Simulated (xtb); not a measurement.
## Property calculation of CH4OSSn (charge +1)

System: CH4OSSn, charge +1, multiplicity 2.
Method: GFN2-xTB (xtb 6.7.1 later snapshot).

The geometry is that of the parent species in another charge or spin state. The geometry comes from this level: GFN2-xTB.

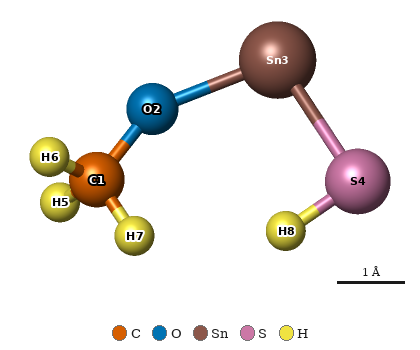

*The structure (ball-and-stick view, seen at a tilt; atoms are numbered from 1 in the order of the input). Sticks mark near contacts.*

Input file (mol.coord):
```
$coord
      1.578658307251      1.662051921131      0.238483436928  c
      1.176127745445     -0.542162425155      1.640206687130  o
     -0.923528054366     -3.696965703912      2.084821449732  sn
     -3.949319730594     -3.192786773861     -1.397150112981  s
      3.538285401227      1.708425800229     -0.407217082596  h
      1.230684138663      3.311461574488      1.430484881819  h
      0.335785435085      1.766950618309     -1.413874189184  h
     -2.986693242710     -1.016993908490     -2.175755070849  h
$end
```

File input.inp:
```
$cube
   step=0.4
$write
   density=true
   spin density=true
$end
```

Machine: 1 thread of Arm Neoverse V1, 24 GiB of memory available, shared host.

Run as:
```bash
xtb mol.coord --gfn 2 --input input.inp --sp --chrg 1 --uhf 1 > run.log 2> xtb.err
```

Output:
```
* xtb version 6.7.1
   ID    Z sym.   atoms
    1    6 c      1
    2    8 o      2
    3   50 sn     3
    4   16 s      4
    5    1 h      5-8

           -------------------------------------------------
          |                Calculation Setup                |
           -------------------------------------------------

          program call               : xtb mol.coord --gfn 2 --input input.inp --sp --chrg 1 --uhf 1
          coordinate file            : mol.coord
          omp threads                :                     1

           -------------------------------------------------
          |                 G F N 2 - x T B                 |
           -------------------------------------------------

      * Hamiltonian:
        H0-scaling (s, p, d)           1.850000    2.230000    2.230000
        zeta-weighting                 0.500000
      * Dispersion:
        s8                             2.700000
        a1                             0.520000
        a2                             5.000000
        s9                             5.000000
      * Repulsion:
        kExp                           1.500000    1.000000
        rExp                           1.000000
      * Coulomb:
        alpha                          2.000000
        third order                    shell-resolved
        anisotropic                    true
        a3                             3.000000
        a5                             4.000000
        cn-shift                       1.200000
        cn-exp                         4.000000
        max-rad                        5.000000

          ...................................................
          :                      SETUP                      :
          :.................................................:
          :  # basis functions                  32          :
          :  # atomic orbitals                  30          :
          :  # shells                           14          :
          :  # electrons                        23          :
          :  max. iterations                   250          :
          :  Hamiltonian                  GFN2-xTB          :
          :  restarted?                      false          :
          :  GBSA solvation                  false          :
          :  PC potential                    false          :
          :  electronic temp.          300.0000000     K    :
          :  accuracy                    1.0000000          :
          :  -> integral cutoff          0.2500000E+02      :
          :  -> integral neglect         0.1000000E-07      :
          :  -> SCF convergence          0.1000000E-05 Eh   :
          :  -> wf. convergence          0.1000000E-03 e    :
          :  Broyden damping             0.4000000          :
          :  net charge                          1          :
          :  unpaired electrons                  1          :
          ...................................................

 iter      E             dE          RMSdq      gap      omega  full diag
   1     -6.4894339 -0.648943E+01  0.417E+01    0.43       0.0  T
   2     -7.1528480 -0.663414E+00  0.368E+01    2.00       1.0  T
   3    -12.6865820 -0.553373E+01  0.140E+01    6.35       1.0  T
   4    -12.9951360 -0.308554E+00  0.992E+00    5.70       1.0  T
   5    -13.0365779 -0.414419E-01  0.880E+00    5.66       1.0  T
   6    -13.1205896 -0.840117E-01  0.699E+00    5.38       1.0  T
   7    -13.1915208 -0.709312E-01  0.399E+00    4.80       1.0  T
   8    -13.1078865  0.836343E-01  0.684E+00    3.11       1.0  T
   9    -13.1026498  0.523674E-02  0.684E+00    3.06       1.0  T
  10    -13.1251793 -0.225296E-01  0.621E+00    3.21       1.0  T
  11    -13.0272030  0.979763E-01  0.847E+00    2.55       1.0  T
  12    -13.0593926 -0.321896E-01  0.771E+00    2.75       1.0  T
  13    -13.0851106 -0.257180E-01  0.156E+01    4.47       1.0  T
  14    -13.1768814 -0.917708E-01  0.654E+00    4.54       1.0  T
  15    -13.1960896 -0.192082E-01  0.533E+00    4.56       1.0  T
  16    -13.2304779 -0.343883E-01  0.238E+00    4.52       1.0  T
  17    -13.1972036  0.332743E-01  0.543E+00    4.58       1.0  T
  18    -13.2119397 -0.147360E-01  0.384E+00    4.56       1.0  T
  19    -13.2205719 -0.863221E-02  0.202E+00    4.42       1.0  T
  20    -13.2346589 -0.140871E-01  0.124E+00    4.42       1.0  T
  21    -13.2391741 -0.451519E-02  0.116E+00    4.47       1.0  T
  22    -13.2311661  0.800802E-02  0.162E+00    4.41       1.0  T
  23    -13.2377124 -0.654627E-02  0.102E+00    4.43       1.0  T
  24    -13.2329393  0.477312E-02  0.144E+00    4.41       1.0  T
  25    -13.2411508 -0.821154E-02  0.576E-01    4.43       1.0  T
  26    -13.2424532 -0.130242E-02  0.160E-01    4.43       1.0  T
  27    -13.2417725  0.680735E-03  0.384E-01    4.44       1.0  T
  28    -13.2416159  0.156594E-03  0.420E-01    4.43       1.0  T
  29    -13.2424425 -0.826637E-03  0.928E-02    4.43       1.0  T
  30    -13.2424618 -0.192384E-04  0.805E-02    4.42       1.0  T
  31    -13.2424690 -0.717667E-05  0.517E-02    4.42       1.0  T
  32    -13.2424443  0.246313E-04  0.754E-02    4.42       1.0  T
  33    -13.2424708 -0.264301E-04  0.157E-02    4.42       2.3  T
  34    -13.2424721 -0.133615E-05  0.449E-03    4.42       7.9  T
  35    -13.2424712  0.879788E-06  0.142E-02    4.42       2.5  T
  36    -13.2424720 -0.755763E-06  0.536E-03    4.42       6.6  T
  37    -13.2424721 -0.145289E-06  0.556E-04    4.42      63.6  T
  38    -13.2424721  0.101076E-08  0.646E-04    4.42      54.8  T

   *** convergence criteria satisfied after 38 iterations ***

         #    Occupation            Energy/Eh            Energy/eV
      -------------------------------------------------------------
         1        2.0000           -1.0791124             -29.3641
       ...           ...                  ...                  ...
         6        2.0000           -0.7157139             -19.4756
         7        2.0000           -0.7120759             -19.3766
         8        2.0000           -0.6847022             -18.6317
         9        1.9997           -0.6132454             -16.6873
        10        1.9981           -0.6115186             -16.6403
        11        1.7215           -0.6064910             -16.5035
        12        1.2808           -0.6046933             -16.4545 (HOMO)
        13                         -0.4424434             -12.0395 (LUMO)
        14                         -0.3972474             -10.8097
        15                         -0.3849989             -10.4764
        16                         -0.3435162              -9.3476
        17                         -0.3268077              -8.8929
       ...                                ...                  ...
        30                          0.3952898              10.7564
      -------------------------------------------------------------
                  HL-Gap            0.1622499 Eh            4.4150 eV
             Fermi-level           -0.5645776 Eh          -15.3629 eV

 SCC (total)                   0 d,  0 h,  0 min,  0.009 sec
 SCC setup                      ...        0 min,  0.000 sec (  0.691%)
 Dispersion                     ...        0 min,  0.000 sec (  0.376%)
 classical contributions        ...        0 min,  0.000 sec (  0.066%)
 integral evaluation            ...        0 min,  0.001 sec (  6.674%)
 iterations                     ...        0 min,  0.007 sec ( 79.103%)
 molecular gradient             ...        0 min,  0.001 sec ( 11.797%)
 printout                       ...        0 min,  0.000 sec (  1.155%)

         :::::::::::::::::::::::::::::::::::::::::::::::::::::
         ::                     SUMMARY                     ::
         :::::::::::::::::::::::::::::::::::::::::::::::::::::
         :: total energy             -13.172075718959 Eh    ::
         :: gradient norm              0.042417174669 Eh/a0 ::
         :: HOMO-LUMO gap              4.415044671246 eV    ::
         ::.................................................::
         :: SCC energy               -13.242469857164 Eh    ::
         :: -> isotropic ES            0.087481166328 Eh    ::
         :: -> anisotropic ES         -0.007861986282 Eh    ::
         :: -> anisotropic XC          0.001756835317 Eh    ::
         :: -> dispersion             -0.004493308148 Eh    ::
         :: repulsion energy           0.070394138206 Eh    ::
         :: add. restraining           0.000000000000 Eh    ::
         :: total charge               1.000000000000 e     ::
         :::::::::::::::::::::::::::::::::::::::::::::::::::::

           -------------------------------------------------
          |                Property Printout                |
           -------------------------------------------------

    * Orbital Energies and Occupations

         #    Occupation            Energy/Eh            Energy/eV
      -------------------------------------------------------------
         1        2.0000           -1.0791124             -29.3641
         2        2.0000           -0.9161541             -24.9298
         3        2.0000           -0.8743171             -23.7914
         4        2.0000           -0.7901090             -21.5000
         5        2.0000           -0.7207019             -19.6113
         6        2.0000           -0.7157139             -19.4756
         7        2.0000           -0.7120759             -19.3766
         8        2.0000           -0.6847022             -18.6317
         9        1.9997           -0.6132454             -16.6873
        10        1.9981           -0.6115186             -16.6403
        11        1.7215           -0.6064910             -16.5035
        12        1.2808           -0.6046933             -16.4545 (HOMO)
        13                         -0.4424434             -12.0395 (LUMO)
        14                         -0.3972474             -10.8097
        15                         -0.3849989             -10.4764
        16                         -0.3435162              -9.3476
        17                         -0.3268077              -8.8929
        18                         -0.3237512              -8.8097
        19                         -0.2969653              -8.0808
        20                         -0.2419669              -6.5843
        21                         -0.1949450              -5.3047
        22                         -0.1757201              -4.7816
        23                         -0.1712141              -4.6590
       ...                                ...                  ...
        30                          0.3952898              10.7564
      -------------------------------------------------------------
                  HL-Gap            0.1622499 Eh            4.4150 eV
             Fermi-level           -0.5645776 Eh          -15.3629 eV

     #   Z          covCN         q      C6AA      α(0)
     1   6          3.631     0.021    20.620     6.538
     2   8          1.616    -0.310    19.205     5.915
     3  50          1.647     0.587   431.923    44.698
     4  16          1.797     0.062   138.539    19.811
     5   1          0.924     0.152     1.375     1.834
     6   1          0.924     0.147     1.411     1.857
     7   1          0.924     0.098     1.801     2.098
     8   1          0.923     0.242     0.907     1.490

 Mol. C6AA /au·bohr⁶  :       2079.620120
 Mol. C8AA /au·bohr⁸  :     138348.760815
 Mol. α(0) /au        :         84.241404

Wiberg/Mayer (AO) data.
largest (>0.10) Wiberg bond orders for each atom

 ---------------------------------------------------------------------------
     #   Z sym  total        # sym  WBO       # sym  WBO       # sym  WBO
 ---------------------------------------------------------------------------
     1   6      3.862 --     2      1.032     7      0.930     6      0.895
                             5      0.888
     2   8      2.248 --     3      1.090     1      1.032     4      0.102
     3  50      2.314 --     2      1.090     4      1.044
     4  16      2.127 --     3      1.044     8      0.861     2      0.102
     5   1      0.943 --     1      0.888
     6   1      0.949 --     1      0.895
     7   1      0.964 --     1      0.930
     8   1      0.941 --     4      0.861
 ---------------------------------------------------------------------------

Topologies differ in total number of bonds
Writing topology from bond orders to xtbtopo.mol

molecular dipole:
                 x           y           z       tot (Debye)
 q only:       -1.087      -1.489       0.116
   full:       -0.753      -2.183       1.022       6.418
molecular quadrupole (traceless):
                xx          xy          yy          xz          yz          zz
 q only:       -1.981       8.026       6.785       0.282      -4.624      -4.804
  q+dip:       -7.116       6.865      11.012      -1.855     -11.025      -3.896
   full:       -7.650       6.011      12.015      -4.630     -10.341      -4.365

 cube_pthr     :   0.050
 cube_step     :   0.400
 cube_boundoffset     :   3.000
 non-zero P (%):   5.114   nmat:      27
 Grid Boundaries (x y z) :
   6.5382854012270002        6.3114615744879998        5.0848214497319999
  -6.9493197305940004       -6.6969657039119994       -5.1757550708490001
 Total # of points       29172
 writing spindensity.cub
 N    (numint) :  0.639
cpu  time for cube

 cube_pthr     :   0.050
 cube_step     :   0.400
 cube_boundoffset     :   3.000
 non-zero P (%):  28.788   nmat:     152
 Grid Boundaries (x y z) :
   6.5382854012270002        6.3114615744879998        5.0848214497319999
  -6.9493197305940004       -6.6969657039119994       -5.1757550708490001
 Total # of points       29172
 writing density.cub
 N    (numint) : 17.559
cpu  time for cube

           -------------------------------------------------
          | TOTAL ENERGY              -13.172075718959 Eh   |
          | GRADIENT NORM               0.042417174669 Eh/α |
          | HOMO-LUMO GAP               4.415044671246 eV   |
           -------------------------------------------------

------------------------------------------------------------------------
------------------------------------------------------------------------
 total:
 *  cpu-time:     0 d,  0 h,  0 min,  0.337 sec
 * ratio c/w:     1.000 speedup
 SCF:
 *  cpu-time:     0 d,  0 h,  0 min,  0.010 sec
 * ratio c/w:     0.999 speedup
```

Standard error:
```
normal termination of xtb
```

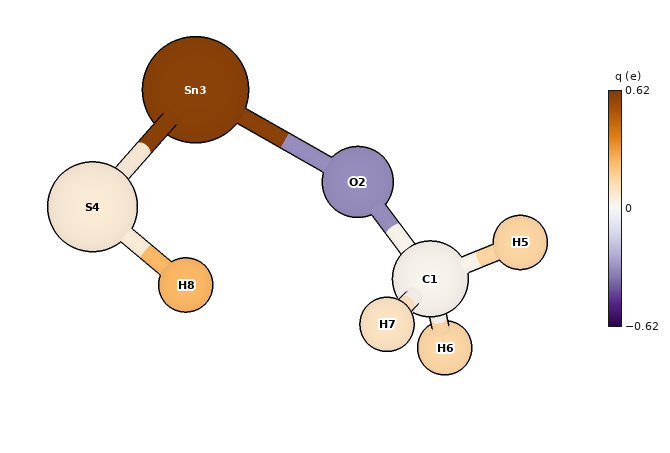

*Mulliken charges, as the colour of each atom (ball-and-stick view, seen at an oblique angle; atoms are numbered from 1 in the order of the input).*

By element: C +0.02, O −0.31, Sn +0.59, S +0.06 and H +0.10 to +0.24 e.

Key numbers:

- outcome: converged
- electrons treated: 23
- total energy: −13.172076 hartree
- dispersion energy: −0.004493 hartree
- basis functions: 32
- peak memory: 0.078 GiB
